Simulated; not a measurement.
# CdS: single-point calculation (part 1 of 2)

CdS (4 atoms in the cell), computed with DFT, HSE06 with spin-orbit coupling, plane waves, PAW (unnamed code).

The structure was built on a prototype by a generator. The geometry comes from this level: r2SCAN. Figures and captions count atoms from 1; the log counts them from 0 in places.

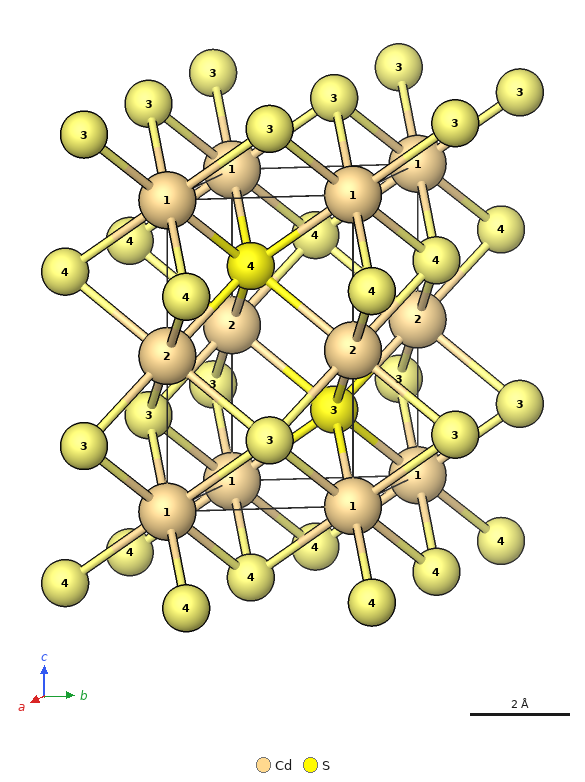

Figure 1. The structure (ball-and-stick view of the cell of the calculation, seen slightly off an axis; neighbours outside the cell are drawn fainter; atoms are numbered from 1 in the order of the input). An atom can appear more than once, as a periodic image. Near neighbours in the periodic cell (some may lie outside the picture): Cd has 6 S at 2.74 Å; S has 6 Cd at 2.74 Å.

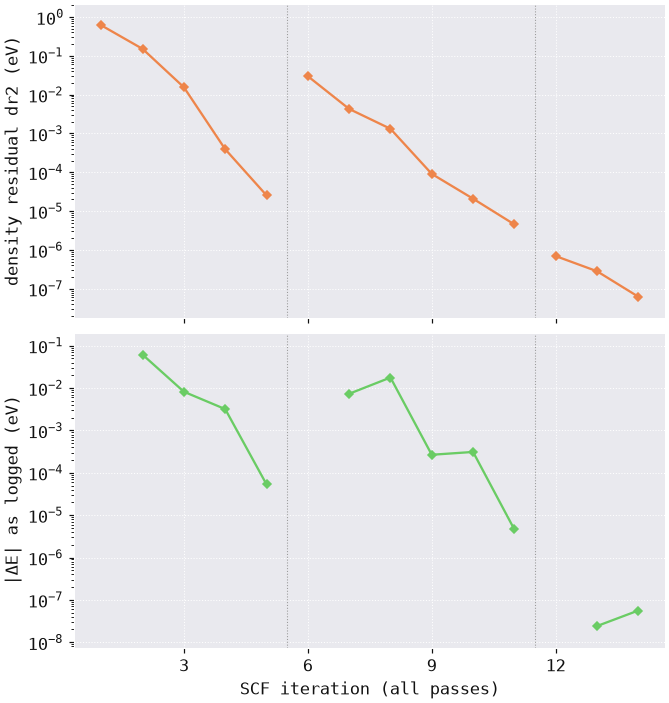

Figure 2. Convergence of the self-consistent field: density residual dr2 and size of the energy change against the SCF iteration. The run starts with a semilocal functional; after that each stretch between dotted lines is one SCF of the hybrid functional between two exact rebuilds of the exchange operator by the outer loop. Early passes are stopped at a loose threshold. The passes take 5, 6 and 3 iterations.

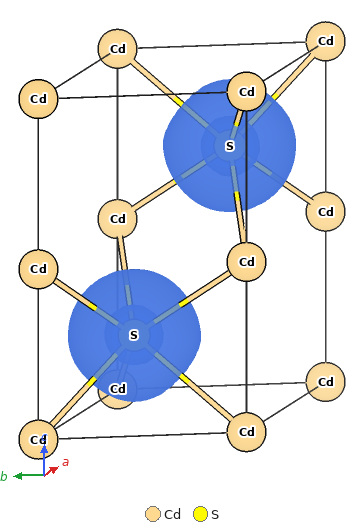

Figure 3. Isosurface of the electron localisation function at 0.7 (blue), seen at an oblique angle. Core shells and regions of very low density are left out. Sticks mark near contacts. The outline is the cell set on symmetry axes. Profiles from the grid: Cd–S (2.74 Å): the ELF peaks at about 0.85 in the valence shell of S, 0.8 Å from its nucleus, and drops to about 0.10 between the two atoms. Core electrons are frozen (PAW), so the fields are smoothed inside the atomic spheres.

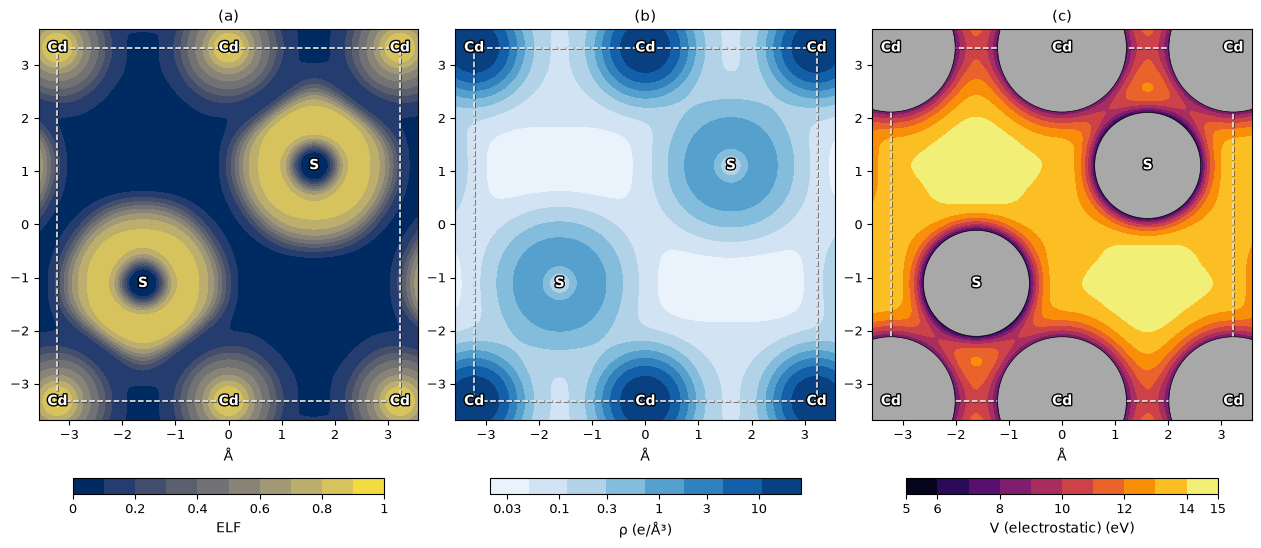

Figure 4. (a) electron localisation function; (b) valence pseudo-density; (c) electrostatic potential (local pseudopotential plus Hartree) felt by an electron on the (110) plane of the conventional cell. Grey discs, where drawn, cover atomic cores. Cd–S (2.74 Å): the density is about 0.28 e/Å³ at the midpoint; the ELF peaks at about 0.85 in the valence shell of S, 0.8 Å from its nucleus, and drops to about 0.10 between the two atoms. Away from the nuclei the density in this plane falls to 0.02 e/Å³ at its lowest. The strong features right at Cd lie inside the PAW spheres (semicore, d or f shells) and say nothing about bonding. Outside the cores the potential energy rises away from the atoms and is highest about 2.2 Å from the nearest atoms; outside the discs it spans about 9 eV, and its zero is arbitrary.

The input that produced these results follows, with the program's output.

**The input**
```yaml
crystal:
  lattice:
    - [3.8410415901, 0.0, 0.0]
    - [-1.9205207951, 3.326439594, 0.0]
    - [0.0, 0.0, 6.4452706107]
  atoms:
    - { symbol: Cd, position: [0.0, 0.0, 0.0] }
    - { symbol: Cd, position: [0.0, 0.0, 0.5] }
    - { symbol: S, position: [0.3333333333, 0.6666666667, 0.25] }
    - { symbol: S, position: [0.6666666667, 0.3333333333, 0.75] }
kpoints:
  mp_grid: { grid: [6, 6, 2] }
  band_path:
    path:
      - [0.0, 0.0, 0.0]
      - [0.5, 0.0, 0.0]
      - [0.3333333333, 0.3333333333, 0.0]
      - [0.0, 0.0, 0.5]
      - [0.5, 0.0, 0.5]
      - [0.3333333333, 0.3333333333, 0.5]
    npoints: 1
hamiltonian:
  xc: hse06
scf:
  occupations: { method: fixed }
  n_extra_bands: 10
magnetization:
  noncollinear: true
  spin_orbit: true
output:
  eigenvalues: true
  write_density: true
  write_potential: true
  elf: true
  volumetric_format: npy
```

Run as:
```bash
dft run input.yaml --threads 2 --pin off --max-ram 2211MiB --backend cpu --events-out ev --progress --plain --runs-dir out
```

**Output**
```
scf.n_extra_bands = 10 over 52 filled bands (N_el = 52.0): the run solves 62 bands
Engine: dft, aarch64-unknown-linux-gnu
Pseudopotentials: kind: paw_fr
Pseudopotential: Cd, paw_fr, valence charge 20, recommended cutoff 420 eV (normal), Cd.paw#standard-fr
Pseudopotential: S, paw_fr, valence charge 6, recommended cutoff 420 eV (normal), S.paw#standard-fr
Functional definition: HSE06
  parameter a = 0.25
  parameter omega = 0.11/bohr
  exchange = pbe_x - a*pbe_x_sr(omega) + a*exact_x_sr(omega)
  correlation = pbe_c
davidson cushion auto → on  (no smearing: the cushion is to keep the highest requested band from converging to the state above it; pin scf.eigensolver.cushion to override)
non-collinear run that drives no moment, with spin-orbit: no starting moment large enough to seed its density (crystal.atoms[].spin), no starting occupations that ask for one, no magnetisation constraint and no magnetic field, so the semilocal B_xc is pinned to zero
Crystal: 4 atoms, lattice volume = 82.351 Å³
Basis set: ecut = 420 eV, 1629 PW (Γ)
Bands: 62, of which v1, the nominal top of the filled ones, is band 52 counted from 1 (51 counted from 0)
Symmetry: 24 space group operations + 24 with time reversal
Magnetic group: BNS 194.264 (UNI 1494), of the structure as read, at distance tolerance 4.4e-5 Å
k-points: 14 of 72
Projection manifold: j_resolved (fully-relativistic pseudo-atomic orbitals)
Non-local potential: Cd, projectors of the file, l = 0: 3, l = 1: 4, l = 2: 4, l = 3: 2
Non-local potential: S, projectors of the file, l = 0: 2, l = 1: 4, l = 2: 4
PAW form: soft (Blöchl's): semilocal exchange-correlation on the pseudo side does not see the compensation charge
PAW frozen core: Cd, regenerated for the run's functional, and the local potential with it (the file was generated under x = pbe(κ = 0.804, μ = 0.2195149727645171), c = pbe(β = 0.06672455060314922))
PAW frozen core: S, regenerated for the run's functional, and the local potential with it (the file was generated under x = pbe(κ = 0.804, μ = 0.2195149727645171), c = pbe(β = 0.06672455060314922))
PAW one-centre angular grid: Cd, 590 points (default); XC on 96 Gauss nodes
PAW one-centre angular grid: S, 110 points (default); XC on 64 Gauss nodes
Initial density: superposition of atomic densities (chi_scale 0.1, normalization cell, long waves kept (reshape's long-wave potential 0.00 eV rms))
Initial wavefunctions: pseudopotential atomic-orbital guess
Functional: x = pbe(κ = 0.804, μ = 0.2195149727645171), c = pbe(β = 0.06672455060314922), warm-up for x = pbe(κ = 0.804, μ = 0.2195149727645171) + 0.25 (exact − pbe) at short range (hse, ω = 0.20786987370883472 Å⁻¹), c = pbe(β = 0.06672455060314922); HSE06 as pw.x's `hse` composes it (authors' and Libxc's form: `xc: wpbeh`)
SCF iter   1: F=—  HF=-18320.379762 eV  |F-HF|=—  |Δ(HF+E_count)|=         —  Δρ=3.19e-2  dr2=6.11e-1  dr2_m=0.00e0 (ungated)  ethr=1.00e-1  |M|=0.00e0 ∫|m|=0.00e0 μB  |m|>n=0.0e0 m-floor=0.0e0 τ_xc=0.0e0  β_m=0.30  ⟨swp⟩=6.1  Hψ=2983  notcnv=0
preconditioner: auto → none  [insulator: Δε(μ)=0.785 eV  Ē_g=11.496 eV  n_scr=22 (ndim 8)  ℏωp=24.6 eV  f_vac=0.004]
SCF iter   2: F=—  HF=-18320.318487 eV  |F-HF|=—  |Δ(HF+E_count)|=   6.13e-2  Δρ=1.80e-2  dr2=1.51e-1  dr2_m=0.00e0 (ungated)  ethr=1.18e-3  |M|=0.00e0 ∫|m|=0.00e0 μB  |m|>n=0.0e0 m-floor=0.0e0 τ_xc=0.0e0  β_m=0.43  ⟨swp⟩=5.1  Hψ=2589  notcnv=0  defer=2
SCF iter   3: F=—  HF=-18320.310316 eV  |F-HF|=—  |Δ(HF+E_count)|=   8.17e-3  Δρ=6.42e-3  dr2=1.55e-2  dr2_m=0.00e0 (ungated)  ethr=2.91e-4  |M|=0.00e0 ∫|m|=0.00e0 μB  |m|>n=0.0e0 m-floor=0.0e0 τ_xc=0.0e0  β_m=0.56  ⟨swp⟩=2.1  Hψ=1920  notcnv=0  defer=2
iter 4 solved again at ethr=7.23e-7 eV; its pass at ethr=2.98e-5 eV (dr2=3.76e-4 eV) is discarded
SCF iter   4: F=—  HF=-18320.313495 eV  |F-HF|=—  |Δ(HF+E_count)|=   3.18e-3  Δρ=7.56e-4  dr2=3.93e-4  dr2_m=0.00e0 (ungated)  ethr=7.23e-7  |M|=0.00e0 ∫|m|=0.00e0 μB  |m|>n=0.0e0 m-floor=0.0e0 τ_xc=0.0e0  β_m=0.55  ⟨swp⟩=4.1  Hψ=4411  notcnv=0
SCF iter   5: F=-18320.313434 eV  HF=-18320.313441 eV  |F-HF|=6.94e-6  |Δ(HF+E_count)|=   5.32e-5  Δρ=2.17e-4  dr2=2.55e-5  dr2_m=0.00e0 (ungated)  ethr=7.23e-7  |M|=0.00e0 ∫|m|=0.00e0 μB  |m|>n=0.0e0 m-floor=0.0e0 τ_xc=0.0e0  ⟨swp⟩=3.0  Hψ=2200  notcnv=0
SCF 1 stopped early in 5 iterations: F = -18320.313434 eV  dr2 = 2.55e-5
  greatest PAW one-centre occupation: 1.000 electrons in one spin orbital (limit 2), on the Cd atom at site 1 (counted from 0), in its partial waves of l = 0
Projection manifold: j_resolved (fully-relativistic pseudo-atomic orbitals)
Initial density: handed on by an earlier stage of this run
Initial wavefunctions: those handed on with the density
Functional: x = pbe(κ = 0.804, μ = 0.2195149727645171) + 0.25 (exact − pbe) at short range (hse, ω = 0.20786987370883472 Å⁻¹), c = pbe(β = 0.06672455060314922); HSE06 as pw.x's `hse` composes it (authors' and Libxc's form: `xc: wpbeh`)
Exchange kernel: α = 0.2500, screened, ω = 0.2079 Å⁻¹, Wigner–Seitz truncation, v(0) = 1030.2768 eV·Å³, q-mesh 6×6×2, nearest image of the exchange supercell L = 12.89 Å, pair-density grid 18×18×30, without the augmentation charges, whose exchange is taken in its separable form by FFT convolution over the k-point mesh (sized by the pseudopotential files, 24×24×45 at the most), smooth part of the exact exchange by density-matrix convolution
Frozen-core exchange: fock
SCF iter   1: F=—  HF=-18321.808016 eV  |F-HF|=—  |Δ(HF+E_count)|=         —  Δρ=7.25e-3  dr2=2.99e-2  dr2_m=0.00e0 (ungated)  ethr=4.91e-7  |M|=0.00e0 ∫|m|=0.00e0 μB  |m|>n=0.0e0 m-floor=0.0e0 τ_xc=0.0e0  β_m=0.30  ⟨swp⟩=7.1  Hψ=4716  notcnv=0
preconditioner: auto → none  [insulator: Δε(μ)=1.556 eV  Ē_g=13.343 eV  n_scr=22 (ndim 8)  ℏωp=24.6 eV  f_vac=0.019]
SCF iter   2: F=—  HF=-18321.800698 eV  |F-HF|=—  |Δ(HF+E_count)|=   7.32e-3  Δρ=2.01e-3  dr2=4.29e-3  dr2_m=0.00e0 (ungated)  ethr=4.91e-7  |M|=0.00e0 ∫|m|=0.00e0 μB  |m|>n=0.0e0 m-floor=0.0e0 τ_xc=0.0e0  β_m=0.46  ⟨swp⟩=4.0  Hψ=3296  notcnv=0
SCF iter   3: F=—  HF=-18321.818376 eV  |F-HF|=—  |Δ(HF+E_count)|=   1.77e-2  Δρ=1.48e-3  dr2=1.32e-3  dr2_m=0.00e0 (ungated)  ethr=4.91e-7  |M|=0.00e0 ∫|m|=0.00e0 μB  |m|>n=0.0e0 m-floor=0.0e0 τ_xc=0.0e0  β_m=0.46  ⟨swp⟩=4.8  Hψ=3395  notcnv=0
SCF iter   4: F=—  HF=-18321.818110 eV  |F-HF|=—  |Δ(HF+E_count)|=   2.66e-4  Δρ=3.11e-4  dr2=9.10e-5  dr2_m=0.00e0 (ungated)  ethr=4.91e-7  |M|=0.00e0 ∫|m|=0.00e0 μB  |m|>n=0.0e0 m-floor=0.0e0 τ_xc=0.0e0  β_m=0.53  ⟨swp⟩=3.0  Hψ=2657  notcnv=0
SCF iter   5: F=—  HF=-18321.818420 eV  |F-HF|=—  |Δ(HF+E_count)|=   3.10e-4  Δρ=1.48e-4  dr2=2.09e-5  dr2_m=0.00e0 (ungated)  ethr=8.68e-8  |M|=0.00e0 ∫|m|=0.00e0 μB  |m|>n=0.0e0 m-floor=0.0e0 τ_xc=0.0e0  β_m=0.53  ⟨swp⟩=4.1  Hψ=2615  notcnv=0
SCF iter   6: F=-18321.818415 eV  HF=-18321.818415 eV  |F-HF|=5.42e-8  |Δ(HF+E_count)|=   4.59e-6  Δρ=4.13e-5  dr2=4.54e-6  dr2_m=0.00e0 (ungated)  ethr=3.23e-8  |M|=0.00e0 ∫|m|=0.00e0 μB  |m|>n=0.0e0 m-floor=0.0e0 τ_xc=0.0e0  ⟨swp⟩=3.0  Hψ=2116  notcnv=0
SCF 2 stopped early in 6 iterations: F = -18321.818415 eV  dr2 = 4.54e-6
hybrid outer 1: dexx = +2.031e-2 eV, tail = 8.12e-5 eV
Projection manifold: j_resolved (fully-relativistic pseudo-atomic orbitals)
Exchange kernel: α = 0.2500, screened, ω = 0.2079 Å⁻¹, Wigner–Seitz truncation, v(0) = 1030.2768 eV·Å³, q-mesh 6×6×2, nearest image of the exchange supercell L = 12.89 Å, pair-density grid 18×18×30, without the augmentation charges, whose exchange is taken in its separable form by FFT convolution over the k-point mesh (sized by the pseudopotential files, 24×24×45 at the most), smooth part of the exact exchange by density-matrix convolution
Frozen-core exchange: fock
```

Cost: the unnamed-code run behind this (4 atoms in its input) took 5.7 min of wall time on 2 threads of Arm Neoverse V1, with a peak memory of 1.7 GiB. The host was shared, and the unnamed code was a development build.
